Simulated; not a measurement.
# Si2Ge3: what a guessed cell relaxes into, part 3 of 3

Where does this trial cell of Si2Ge3 go when cell and atoms are let free?

DFT PBE, scalar-relativistic, plane waves, PAW. The steps go on from the part before.

## Step 4: Relaxation on the finer mesh

The end of the coarse run is made exact in the group found at a tolerance of 0.06 Å and reduced to its primitive cell.

input.yaml reads:

```yaml
crystal:
  lattice:
    - [0.0, 5.1782354543, 5.1782354543]
    - [5.1782354543, 0.0, 5.1782354543]
    - [5.1782354543, 5.1782354543, 0.0]
  atoms:
    - { symbol: Si, position: [0.625, 0.625, 0.625] }
    - { symbol: Si, position: [0.625, 0.625, 0.125] }
    - { symbol: Si, position: [0.625, 0.125, 0.625] }
    - { symbol: Si, position: [0.125, 0.625, 0.625] }
    - { symbol: Ge, position: [0.125, 0.125, 0.125] }
    - { symbol: Ge, position: [0.125, 0.125, 0.625] }
    - { symbol: Ge, position: [0.125, 0.625, 0.125] }
    - { symbol: Ge, position: [0.625, 0.125, 0.125] }
    - { symbol: Ge, position: [0.25, 0.25, 0.25] }
    - { symbol: Ge, position: [0.0, 0.0, 0.0] }
basis:
  ecutwfc: 420
kpoints:
  mp_grid: { grid: [6, 6, 6] }
hamiltonian:
  xc: pbe
scf:
  occupations: { method: gaussian, width: 0.1 }
output:
  forces: true
  stress: true
  eigenvalues: true
  write_density: true
  write_potential: true
  elf: true
  volumetric_format: npy
relax:
  adjacent_minimum: "off"
  f_tol: 0.01
  max_steps: 80
  cell: { stress_tol: 0.05 }
```

Launch:

```console
dft run input.yaml --threads 1 --pin off --max-ram 2560MiB --backend cpu --events-out ev --progress --plain --runs-dir out
```

The log of the run:

```text
Warning: RAYON_NUM_THREADS=1 ignored (pool sized by the plan → 1); use --threads N
Engine: dft, aarch64-unknown-linux-gnu
Pseudopotentials: kind: paw
Pseudopotential: Si, paw, valence charge 4, recommended cutoff 420 eV (normal), Si.paw
Pseudopotential: Ge, paw, valence charge 14, recommended cutoff 420 eV (normal), Ge.paw
Functional definition: PBE
  parameter kappa = 0.804
  parameter beta = 0.06672455060314922
  exchange = pbe_x(kappa = kappa, mu = beta*pi^2/3)
  correlation = pbe_c(beta = beta)
Crystal: 10 atoms, lattice volume = 277.700 Å³
Basis set: ecut = 420 eV, 5521 PW (Γ), exchange–correlation on 100×100×100 points (8 copies of the dense FFT grid, shifted against one another)
Bands: 60, of which v1, the nominal top of the filled ones, is band 50 counted from 1 (49 counted from 0)
Symmetry: 48 space group operations
Space group: Fd-3m (ITA 227), of the structure as read, at distance tolerance 6.5e-5 Å
k-points: 16 of 216
Non-local potential: Si, projectors of the file, l = 0: 2, l = 1: 2, l = 2: 2
Non-local potential: Ge, projectors of the file, l = 0: 2, l = 1: 2, l = 2: 3, l = 3: 1
PAW form: soft (Blöchl's): semilocal exchange-correlation on the pseudo side does not see the compensation charge
PAW one-centre angular grid: Si, 110 points (default); XC on 64 Gauss nodes
PAW one-centre angular grid: Ge, 590 points (default); XC on 64 Gauss nodes
Initial density: superposition of atomic densities (neutral atoms: chi_scale 0, normalization atom), corrected by the library's trained network
Initial wavefunctions: pseudopotential atomic-orbital guess
Functional: x = pbe(κ = 0.804, μ = 0.2195149727645171), c = pbe(β = 0.06672455060314922)
SCF iter   1: F=—  HF=-28297.886582 eV  |F-HF|=—  |Δ(HF+E_count)|=         —  Δρ=2.62e-3  dr2=7.75e-2  ethr=1.77e-3  ⟨swp⟩=6.0  Hψ=3519  notcnv=0
preconditioner: auto → Kerker (q_TF=auto, 2.301 Å⁻¹)  [metal: Δε(μ)=0.046 eV  Ē_g=6.267 eV  σ=0.100 eV  W_gap=0.25  n_scr=58 (ndim 8)  ℏωp=14.1 eV  f_vac=0.000  D(μ)=9.10/eV (n_scr^D=64)]
SCF iter   2: F=—  HF=-28297.880032 eV  |F-HF|=—  |Δ(HF+E_count)|=   6.55e-3  Δρ=1.52e-3  dr2=2.33e-2  ethr=7.75e-5  ⟨swp⟩=1.5  Hψ=1112  notcnv=0
SCF iter   3: F=—  HF=-28297.877367 eV  |F-HF|=—  |Δ(HF+E_count)|=   2.67e-3  Δρ=4.12e-4  dr2=4.69e-4  ethr=2.33e-5  ⟨swp⟩=2.0  Hψ=1028  notcnv=0
SCF iter   4: F=—  HF=-28297.877352 eV  |F-HF|=—  |Δ(HF+E_count)|=   1.47e-5  Δρ=1.94e-4  dr2=1.17e-4  ethr=4.69e-7  ⟨swp⟩=2.0  Hψ=1711  notcnv=0
SCF iter   5: F=—  HF=-28297.877342 eV  |F-HF|=—  |Δ(HF+E_count)|=   9.46e-6  Δρ=7.49e-5  dr2=2.71e-5  ethr=1.17e-7  ⟨swp⟩=2.0  Hψ=1685  notcnv=0
SCF iter   6: F=—  HF=-28297.877294 eV  |F-HF|=—  |Δ(HF+E_count)|=   4.85e-5  Δρ=1.69e-5  dr2=9.18e-7  ethr=2.71e-8  ⟨swp⟩=3.0  Hψ=1810  notcnv=0
SCF iter   7: F=—  HF=-28297.877294 eV  |F-HF|=—  |Δ(HF+E_count)|=   3.85e-7  Δρ=6.64e-6  dr2=1.48e-7  ethr=1.00e-10  ⟨swp⟩=14.1  Hψ=7392  notcnv=0
SCF iter   8: F=-28297.877294 eV  HF=-28297.877294 eV  |F-HF|=3.72e-9  |Δ(HF+E_count)|=   2.50e-8  Δρ=2.32e-6  dr2=1.93e-8  ethr=1.00e-10  ⟨swp⟩=8.1  Hψ=6154  notcnv=0
SCF 1 converged in 8 iterations: F = -28297.877294 eV  dr2 = 1.93e-8
relax step   1: F+E_penalty+E_count = -28297.87729422 eV  Δ(F+E_penalty+E_count) = +0.000e0 eV  max|allowed force component| = 8.095e-18 eV/Å  Δτ_max = 0.0000 Å  P = +0.449 GPa  Ω = 277.700 Å³  (8 SCF iters, dr2 threshold 1.00e-7 eV, accepted)
Crystal: 10 atoms, lattice volume = 279.462 Å³
Basis set: ecut = 420 eV, 5577 PW (Γ), exchange–correlation on 100×100×100 points (8 copies of the dense FFT grid, shifted against one another)
Initial density: handed on by an earlier stage of this run
Initial wavefunctions: those handed on with the density
iter 1 solved again at ethr=2.02e-7 eV; its pass at ethr=3.10e-3 eV (dr2=2.02e-4 eV) is discarded
SCF iter   1: F=—  HF=-28297.880770 eV  |F-HF|=—  |Δ(HF+E_count)|=         —  Δρ=2.05e-4  dr2=1.75e-4  ethr=2.02e-7  ⟨swp⟩=2.4  Hψ=4266  notcnv=0
preconditioner: auto → Kerker (q_TF=auto, 2.299 Å⁻¹)  [metal: Δε(μ)=0.048 eV  Ē_g=6.223 eV  σ=0.100 eV  W_gap=0.27  n_scr=58 (ndim 8)  ℏωp=14.0 eV  f_vac=0.000  D(μ)=8.67/eV (n_scr^D=58)]
SCF iter   2: F=—  HF=-28297.880757 eV  |F-HF|=—  |Δ(HF+E_count)|=   1.28e-5  Δρ=1.27e-4  dr2=5.97e-5  ethr=1.75e-7  ⟨swp⟩=1.0  Hψ=960  notcnv=0
SCF iter   3: F=—  HF=-28297.880750 eV  |F-HF|=—  |Δ(HF+E_count)|=   7.27e-6  Δρ=2.08e-5  dr2=1.31e-6  ethr=5.97e-8  ⟨swp⟩=2.0  Hψ=1255  notcnv=0
SCF iter   4: F=-28297.880749 eV  HF=-28297.880750 eV  |F-HF|=1.69e-7  |Δ(HF+E_count)|=   4.19e-8  Δρ=9.03e-6  dr2=3.52e-7  ethr=5.05e-10  ⟨swp⟩=11.1  Hψ=7323  notcnv=0
SCF 2 converged in 4 iterations: F = -28297.880749 eV  dr2 = 3.52e-7
  Residual-converged pass: ⟨swp⟩=1.0  Hψ=1024  notcnv=0  max |occ|·‖R‖ = 7.0e-9 eV (tolerance 1.0e-8 eV)  dr2=3.52e-7  dr2_onsite=2.20e-7  max |Δocc| = 1.8e-10
relax step   2: F+E_penalty+E_count = -28297.88074942 eV  Δ(F+E_penalty+E_count) = -3.455e-3 eV  max|allowed force component| = 1.422e-17 eV/Å  Δτ_max = 0.0000 Å  P = +0.221 GPa  Ω = 279.462 Å³  energy of the carried Pulay correction = -2.200e-4 eV  (4 SCF iters, dr2 threshold 5.05e-7 eV, accepted)
Crystal: 10 atoms, lattice volume = 281.183 Å³
iter 1 solved again at ethr=1.82e-7 eV; its pass at ethr=3.10e-3 eV (dr2=1.82e-4 eV) is discarded
SCF iter   1: F=—  HF=-28297.881815 eV  |F-HF|=—  |Δ(HF+E_count)|=         —  Δρ=1.99e-4  dr2=1.53e-4  ethr=1.82e-7  ⟨swp⟩=2.5  Hψ=4252  notcnv=0
preconditioner: auto → Kerker (q_TF=auto, 2.296 Å⁻¹)  [metal: Δε(μ)=0.051 eV  Ē_g=6.203 eV  σ=0.100 eV  W_gap=0.28  n_scr=58 (ndim 8)  ℏωp=14.0 eV  f_vac=0.000  D(μ)=8.71/eV (n_scr^D=58)]
SCF iter   2: F=—  HF=-28297.881812 eV  |F-HF|=—  |Δ(HF+E_count)|=   3.47e-6  Δρ=1.24e-4  dr2=5.46e-5  ethr=1.53e-7  ⟨swp⟩=1.0  Hψ=960  notcnv=0
SCF iter   3: F=—  HF=-28297.881752 eV  |F-HF|=—  |Δ(HF+E_count)|=   6.03e-5  Δρ=1.62e-5  dr2=1.16e-6  ethr=5.46e-8  ⟨swp⟩=2.0  Hψ=1259  notcnv=0
SCF iter   4: F=—  HF=-28297.881752 eV  |F-HF|=—  |Δ(HF+E_count)|=   4.53e-7  Δρ=7.56e-6  dr2=1.85e-7  ethr=1.22e-10  ⟨swp⟩=11.0  Hψ=6862  notcnv=0
SCF iter   5: F=-28297.881752 eV  HF=-28297.881752 eV  |F-HF|=1.04e-8  |Δ(HF+E_count)|=   2.95e-8  Δρ=3.38e-6  dr2=5.18e-8  ethr=1.22e-10  ⟨swp⟩=8.1  Hψ=6163  notcnv=0
SCF 3 converged in 5 iterations: F = -28297.881752 eV  dr2 = 5.18e-8
relax step   3: F+E_penalty+E_count = -28297.88175211 eV  Δ(F+E_penalty+E_count) = -1.003e-3 eV  max|allowed force component| = 2.041e-17 eV/Å  Δτ_max = 0.0000 Å  P = +0.008 GPa  Ω = 281.183 Å³  energy of the carried Pulay correction = -4.335e-4 eV  (5 SCF iters, dr2 threshold 1.22e-7 eV, accepted)
Initial wavefunctions: pseudopotential atomic-orbital guess (no wavefunctions were taken with the density)
iter 1 solved again at ethr=1.89e-7 eV; its pass at ethr=3.10e-3 eV (dr2=1.89e-4 eV) is discarded
SCF iter   1: F=—  HF=-28297.877387 eV  |F-HF|=—  |Δ(HF+E_count)|=         —  Δρ=3.44e-4  dr2=7.07e-6  ethr=1.89e-7  ⟨swp⟩=3.3  Hψ=5796  notcnv=0
preconditioner: auto → Kerker (q_TF=auto, 2.296 Å⁻¹)  [metal: Δε(μ)=0.051 eV  Ē_g=6.204 eV  σ=0.100 eV  W_gap=0.28  n_scr=58 (ndim 8)  ℏωp=14.0 eV  f_vac=0.000  D(μ)=8.72/eV (n_scr^D=58)]
SCF iter   2: F=—  HF=-28297.880960 eV  |F-HF|=—  |Δ(HF+E_count)|=   3.57e-3  Δρ=1.74e-4  dr2=1.80e-6  ethr=7.07e-9  ⟨swp⟩=2.0  Hψ=1228  notcnv=0
SCF iter   3: F=—  HF=-28297.882179 eV  |F-HF|=—  |Δ(HF+E_count)|=   1.22e-3  Δρ=6.24e-6  dr2=2.72e-8  ethr=1.80e-9  ⟨swp⟩=2.0  Hψ=1204  notcnv=0
SCF iter   4: F=—  HF=-28297.882180 eV  |F-HF|=—  |Δ(HF+E_count)|=   1.29e-6  Δρ=1.71e-6  dr2=9.93e-9  ethr=2.72e-11  ⟨swp⟩=2.0  Hψ=1766  notcnv=0
SCF iter   5: F=—  HF=-28297.882180 eV  |F-HF|=—  |Δ(HF+E_count)|=  6.55e-11  Δρ=9.76e-7  dr2=4.02e-9  ethr=9.93e-12  ⟨swp⟩=2.0  Hψ=1440  notcnv=0
SCF iter   6: F=—  HF=-28297.882180 eV  |F-HF|=—  |Δ(HF+E_count)|=   1.60e-9  Δρ=3.38e-7  dr2=5.87e-10  ethr=4.02e-12  ⟨swp⟩=2.0  Hψ=1748  notcnv=0
SCF iter   7: F=-28297.882180 eV  HF=-28297.882180 eV  |F-HF|=1.09e-11  |Δ(HF+E_count)|=  3.17e-10  Δρ=7.74e-8  dr2=2.28e-11  ethr=1.00e-12  ⟨swp⟩=7.2  Hψ=4408  notcnv=0
SCF 4 converged in 7 iterations: F = -28297.882180 eV  dr2 = 2.28e-11
relax step   4: F+E_penalty+E_count = -28297.88218033 eV  Δ(F+E_penalty+E_count) = -4.282e-4 eV  max|allowed force component| = 1.278e-17 eV/Å  Δτ_max = 0.0000 Å  P = +0.009 GPa  Ω = 281.183 Å³  stress off target by 8.50e-3 GPa  SCF on the basis re-selected at this cell (its energy is not comparable with the rows above)  (7 SCF iters)
basis re-selected at this cell: Δ(F+E_penalty+E_count) = -4.282e-4 eV, ΔP = +0.001 GPa vs the last step (what re-selecting the basis moved, of the pressure what is left beyond the Pulay correction that the steps carried, after the strain that the cell walked since its last selection, with what the two solves' SCF thresholds leave and, on support functions, any second-order correction that the steps lacked; it is no measure of the basis error at this ecutwfc). This SCF's stress stands 8.50e-3 GPa from its target on what of the cell is left free (relax.cell.stress_tol is 5.00e-2 GPa) and its largest allowed force component is 1.28e-17 eV/Å (relax.f_tol is 1.00e-2 eV/Å): within both
SCF converged after 7 iterations
Free energy (F): -28297.882180 eV
Harris-Foulkes:  -28297.882180 eV  (|F-HF|=1.09e-11)
Internal energy: -28297.838582 eV  (E = F + TS)
E sigma→0 (E₀):  -28297.860381 eV
Entropy (-TS):   -0.043599 eV (-4.360 meV/atom)
Fermi energy:    5.064537 eV
--- Per-component energies (eV) ---
  E_band       = -1196.447989
  E_kinetic    = 794.679451
  E_local      = -20316.744437  (includes V_loc(G=0)·N_el)
  E_nonlocal   = 2606.777208
  E_hartree    = 9066.604282
  E_xc         = -658.604127
  E_vxc        = -552.515098  (∫ρ·V_xc dr)
  E_paw        = -14153.570691  (= ΣΔE_a)
  E_vpaw       = -1861.855676  (= ΣTr[D̂ρ^β])
  E_aug_tail   = 0.001860  (compensation charges beyond the density's cutoff)
  E_ewald      = -5636.982128
  E_smearing   = -0.043599  (= −TS)
  E_closure    = -0.000000  (closes the sum)
  Σ components = -28297.882180   (vs F -28297.882180, Δ=0.00e0)
--- Forces (eV/Å), atoms counted from 1 ---
  atom   1  Si    -0.00000000     0.00000000     0.00000000
  atom   2  Si    -0.00000000     0.00000000    -0.00000000
  atom   3  Si    -0.00000000     0.00000000     0.00000000
  atom   4  Si    -0.00000000     0.00000000     0.00000000
  atom   5  Ge    -0.00000000    -0.00000000     0.00000000
  atom   6  Ge    -0.00000000     0.00000000    -0.00000000
  atom   7  Ge    -0.00000000     0.00000000     0.00000000
  atom   8  Ge    -0.00000000     0.00000000    -0.00000000
  atom   9  Ge    -0.00000000    -0.00000000    -0.00000000
  atom  10  Ge     0.00000000     0.00000000     0.00000000
  max |Σ_I F_I| component: 1.16e-17 eV/Å
--- Stress (GPa, compression-positive) ---
        0.008504       0.000000       0.000000
        0.000000       0.008504       0.000000
        0.000000      -0.000000       0.008504
  P = ⅓ Tr σ = 0.0085 GPa (0.085 kbar)
--- Band table (eV; the first three rows and the last of 16) ---
  k-point 0: bands = ["-20.4973", "-20.4973", "-20.4973", "-20.3013", "-20.3013", "-20.2390", "-20.2390", "-20.2390", "-20.1930", "-20.1930", "-20.0308", "-19.9409", "-19.9409", "-19.9409", "-19.9289", "-19.9289", "-19.9289", "-19.9274", "-19.9274", "-19.9261", "-19.9261", "-19.9261", "-19.9123", "-19.9123", "-19.9123", "-19.8137", "-19.8137", "-19.7083", "-19.7083", "-19.7083", "-7.5175", "-5.5781", "-3.6713", "-3.6713", "-3.6713", "-2.5127", "-0.8625", "-0.8625", "-0.8625", "0.3646", "0.3646", "0.3646", "2.5919", "2.5919", "2.6775", "3.6584", "3.6584", "3.6584", "3.9099", "6.2244", "6.2244", "6.2244", "7.2290", "7.2290", "7.2290", "7.3612", "7.3612", "7.3612", "7.7180", "7.7180"]
  k-point 1: bands = ["-20.4961", "-20.4961", "-20.4882", "-20.2980", "-20.2980", "-20.2696", "-20.2419", "-20.2419", "-20.1996", "-20.1996", "-20.0056", "-19.9358", "-19.9358", "-19.9320", "-19.9289", "-19.9284", "-19.9284", "-19.9273", "-19.9273", "-19.9261", "-19.9260", "-19.9260", "-19.9123", "-19.9073", "-19.9073", "-19.8174", "-19.8174", "-19.7209", "-19.7103", "-19.7103", "-7.4588", "-5.7912", "-3.6786", "-3.6786", "-3.4172", "-2.5038", "-1.0095", "-0.9210", "-0.9210", "0.4711", "0.4711", "0.4827", "2.7482", "2.7882", "2.7882", "2.9668", "3.6366", "3.6366", "4.8823", "5.7531", "5.7531", "6.3086", "6.5331", "7.0141", "7.0141", "7.2555", "7.2555", "7.5106", "7.6016", "7.6016"]
  k-point 2: bands = ["-20.4937", "-20.4937", "-20.4638", "-20.3256", "-20.2886", "-20.2886", "-20.2521", "-20.2521", "-20.2105", "-20.2105", "-19.9788", "-19.9312", "-19.9312", "-19.9289", "-19.9274", "-19.9274", "-19.9270", "-19.9270", "-19.9261", "-19.9257", "-19.9257", "-19.9123", "-19.8924", "-19.8893", "-19.8893", "-19.8281", "-19.8281", "-19.7557", "-19.7145", "-19.7145", "-7.3075", "-6.1734", "-3.6928", "-3.6928", "-3.1003", "-2.2314", "-1.2634", "-1.0271", "-1.0271", "0.2152", "0.7172", "0.7172", "2.7694", "3.0622", "3.0622", "3.5455", "3.7255", "3.7255", "5.3128", "5.3277", "5.3277", "5.5196", "6.2696", "6.2696", "6.5518", "6.5974", "6.5974", "6.6428", "7.4204", "7.6940"]
  k-point 15: bands = ["-20.4873", "-20.4873", "-20.4062", "-20.4062", "-20.2776", "-20.2776", "-20.2535", "-20.2535", "-20.2429", "-20.2429", "-19.9332", "-19.9332", "-19.9281", "-19.9281", "-19.9273", "-19.9273", "-19.9267", "-19.9267", "-19.9251", "-19.9251", "-19.9023", "-19.9023", "-19.8713", "-19.8713", "-19.8570", "-19.8570", "-19.8140", "-19.8140", "-19.7275", "-19.7275", "-6.8340", "-6.8340", "-3.8217", "-3.8217", "-2.0763", "-2.0763", "-1.5281", "-1.5281", "-0.7388", "-0.7388", "1.2101", "1.2101", "3.4698", "3.4698", "3.7242", "3.7242", "4.1778", "4.1778", "4.3396", "4.3396", "5.0026", "5.0026", "5.4292", "5.4292", "5.9217", "5.9217", "6.6694", "6.6694", "7.0762", "7.0762"]
--- Relaxed structure (3 steps of the walk, 3 accepted, 1 SCFs on fresh bases) ---
  F+E_penalty+E_count = -28297.88218033 eV   max|allowed force component| = 1.278e-17 eV/Å   (the final SCF, on the basis selected at the relaxed cell)
  cell:  # Å, volume = 281.1832 Å³
    - [-1.8874770698417533e-33, 5.19979771434432, 5.19979771434432]
    - [5.19979771434432, -3.514811512847782e-33, 5.19979771434432]
    - [5.19979771434432, 5.19979771434432, -1.3152429059911741e-33]
  atoms:
    - { symbol: Si, position: [0.625, 0.625, 0.625] }
    - { symbol: Si, position: [0.625, 0.625, 0.1250000000000001] }
    - { symbol: Si, position: [0.625, 0.1250000000000001, 0.625] }
    - { symbol: Si, position: [0.1250000000000001, 0.625, 0.625] }
    - { symbol: Ge, position: [0.125, 0.125, 0.125] }
    - { symbol: Ge, position: [0.125, 0.125, 0.6250000000000001] }
    - { symbol: Ge, position: [0.125, 0.6250000000000001, 0.12499999999999994] }
    - { symbol: Ge, position: [0.6250000000000001, 0.125, 0.12499999999999994] }
    - { symbol: Ge, position: [0.25, 0.25, 0.25] }
    - { symbol: Ge, position: [1.6146535421802333e-35, 4.1027684857820767e-35, -1.401448811720263e-35] }
```

Wall time 66 s (1 thread of Arm Neoverse V2, shared host); peak memory 0.6 GiB.

Step by step:

```
step  energy from step 1 (eV/cell)  largest force component (eV/Å)  pressure (GPa)  volume (Å³)
   1                        0.0000                          0.0000            0.45       277.70
   2                       -0.0035                          0.0000            0.22       279.46
   3                       -0.0045                          0.0000            0.01       281.18
   4                       -0.0049                          0.0000            0.01       281.18
```

Step 1 is the start. Step 4 repeats the geometry before it on a plane-wave basis chosen anew for that cell, so its energy need not be comparable with the rows above.

Lengths and angles in the start's conventional setting:

|  | before | after | change |
| --- | --- | --- | --- |
| a (Å) | 10.356 | 10.400 | +0.4 % |
| b (Å) | 10.356 | 10.400 | +0.4 % |
| c (Å) | 10.356 | 10.400 | +0.4 % |
| volume (Å³/atom) | 27.77 | 28.12 | +1.3 % |
| shortest distance (Å) | 2.242 | 2.252 | +0.4 % |
| space group (0.01 Å) | Fd-3m | Fd-3m | same |

Forces and stress were held to the start's 48 operations: a distortion of lower symmetry was not tested.

The maps below are laid out on this run's own conventional cell (a, b, c = 10.400, 10.400, 10.400 Å).

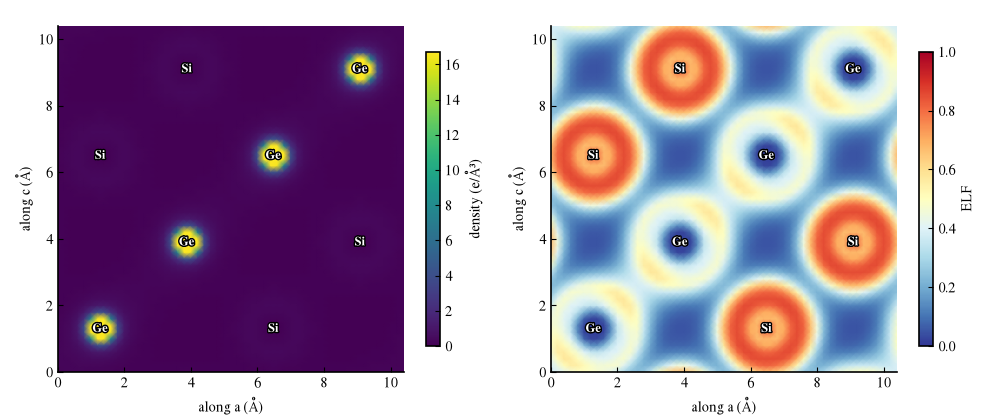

Density (left) and ELF (right) in a lattice plane of the grid's cell (edges 10.40 and 10.40 Å, at 0.125 of the third edge), which holds Si and Ge. Only atoms in the plane are labelled; the density scale stops at 16.71 e/Å³. Both are smooth fields of the valence electrons: close to the nuclei they are not physical.

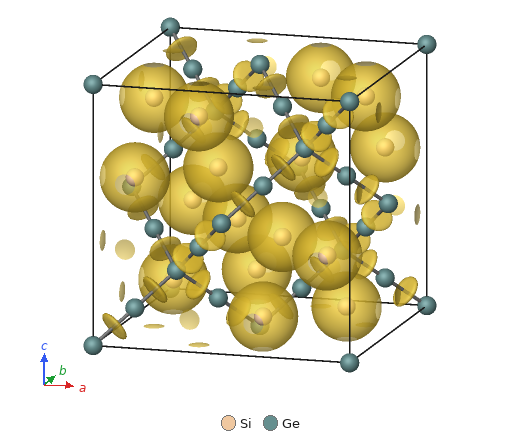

Surface of ELF = 0.61, drawn in one cell.

Maxima of ELF outside the ion cores: 0.86 in the shell around Si, 0.9 Å from Si; 0.67 on the Ge–Ge line, 1.1 Å from Ge; 0.48 beside Ge, off the lines to its neighbours, 1.2 Å from Ge.

## Step 5: Results

What follows sums up all 3 parts. Changes of volume or cell count from the first structure of part 1.

| quantity | value |
| --- | --- |
| symmetry at the end (tolerance 0.05 Å) | space group Fd-3m (No. 227) |
| conventional cell | a = 10.400 Å, b = 10.400 Å, c = 10.400 Å, α = 90.00°, β = 90.00°, γ = 90.00° |
| volume | 28.12 Å³/atom |
| energy over the elements | +1.53 eV/atom |
| gap on the mesh | none (metal) |

What this shows: The space group Fd-3m (No. 227) is kept, and the volume per atom grows by 45.3 % from the first guess. The formation energy is positive, so the separate elements lie lower. No finished test with a distortion of lower symmetry is shown, so the end may be a saddle point.
